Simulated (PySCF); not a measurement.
## Frequency calculation of MoO₂

System: MoO₂.
Method: UKS-based PBE0, Mo def2-TZVP with ECP28, O def2-TZVP; non-relativistic Hamiltonian with a scalar-relativistic core potential; density fitting (PySCF 2.14.0).

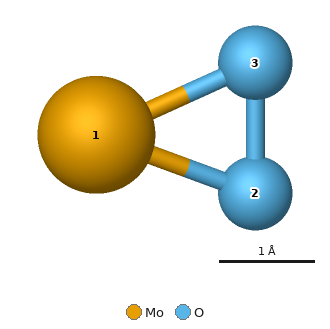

*The structure (ball-and-stick view, seen at a tilt; atoms are numbered from 1 in the order of the input). Sticks mark near contacts.*

Bond lengths as drawn: Mo–O 1.86 Å and O–O 1.39 Å.

## Results in brief

| quantity | value |
| --- | --- |
| outcome | converged |
| total energy | −218.348593 hartree |
| ⟨S²⟩ | 0.891 |
| HOMO | −5.36 eV |
| LUMO | −2.94 eV |
| zero-point energy | 0.003869 hartree |
| dipole moment | 3.91 D |
| wavenumbers, lowest and highest | 226i and 1037 cm⁻¹ |
| hardware | 2 threads of Arm Neoverse V1, 24 GiB of memory available, shared host |
| wall time | 69 s (CPU time 2.1 min) |
| peak memory | 1.1 GiB |

Checks after the run noted: the SCF density has lower symmetry than the nuclear frame; spin contamination. ⟨S²⟩ is 0.89 against 0.00 for a pure state: the solution is spin-contaminated. The run takes a singlet; with an open-shell metal another spin state may lie lower.

## Input file
```python
from pyscf import gto, scf, dft
mol = gto.M(atom='''
Mo    -0.000015    -0.000000    -0.425024
O      0.696535     0.000000     1.300768
O     -0.696443    -0.000000     1.300817''',
    basis={'Mo': 'def2-TZVP', 'O': 'def2-TZVP'},
    ecp={'Mo': 'def2-TZVP'},
    charge=0, spin=0)
mf = dft.UKS(mol, xc='PBE0')
mf.grids.atom_grid = (75, 302)
aux = {'Mo': 'def2-universal-JKFIT', 'O': 'def2-universal-JKFIT'}
mf = mf.density_fit(auxbasis=aux)
mf.conv_tol = 1e-09
mf.diis_space = 10
mf.max_cycle = 60
mf.verbose = 4
mf.kernel()
```

The script is an equivalent of the set-up of the self-consistent field. The run itself was carried out by a driver, which started from the orbitals of the step before it where there was one and computed the further properties.

Run as:
```bash
OMP_NUM_THREADS=2 python axn.py task.json out
```

## Output
```
init E= -218.348593366052
  alpha nocc = 15  HOMO = -0.196937016989047  LUMO = -0.1079412889477
  beta  nocc = 15  HOMO = -0.200234460223367  LUMO = -0.1079412889477
  HOMO = -0.196937016989  LUMO = -0.107941288948  gap/eV = 2.42170
cycle= 1 E= -218.348593366092  delta_E= -4.03e-11  |g|= 3.1e-06  |ddm|= 1.47e-05
  alpha nocc = 15  HOMO = -0.196936441821538  LUMO = -0.107940372283835
  beta  nocc = 15  HOMO = -0.200233448454966  LUMO = -0.107940372283835
  HOMO = -0.196936441822  LUMO = -0.107940372284  gap/eV = 2.42171
Extra cycle  E= -218.34859336612  delta_E= -2.77e-11  |g|= 7.77e-06  |ddm|= 1.63e-05
converged SCF energy = -218.34859336612  <S^2> = 0.89120148  2S+1 = 2.1365406
```

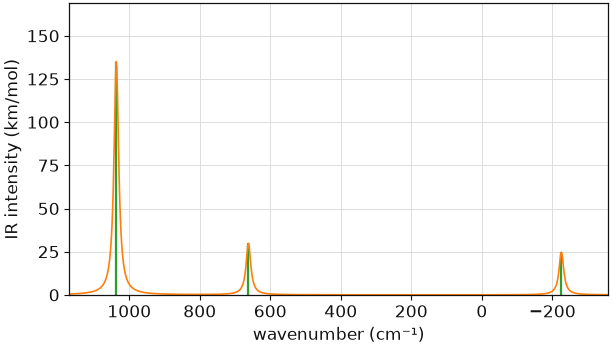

*Harmonic infrared spectrum, unscaled: sticks (degenerate modes added up, dark ones marked on the axis) with a Lorentzian envelope of 16 cm⁻¹ full width, scaled to the tallest stick; imaginary modes are drawn at negative wavenumbers.*

3 modes from 226i to 1037 cm⁻¹, 1 imaginary beyond 8i (226i cm⁻¹): a first-order saddle point, if the geometry is stationary. The strongest line is at 1037 cm⁻¹ (135 km/mol). All modes, in cm⁻¹ (km/mol): 226i (25), 662 (30), 1037 (135).

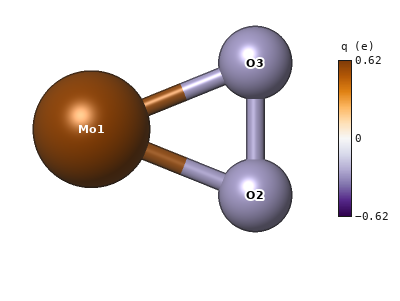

*Mulliken charges, as the colour of each atom (ball-and-stick view, seen on its broad side; atoms are numbered from 1 in the order of the input).*

By element: Mo +0.59 and O −0.29 e.
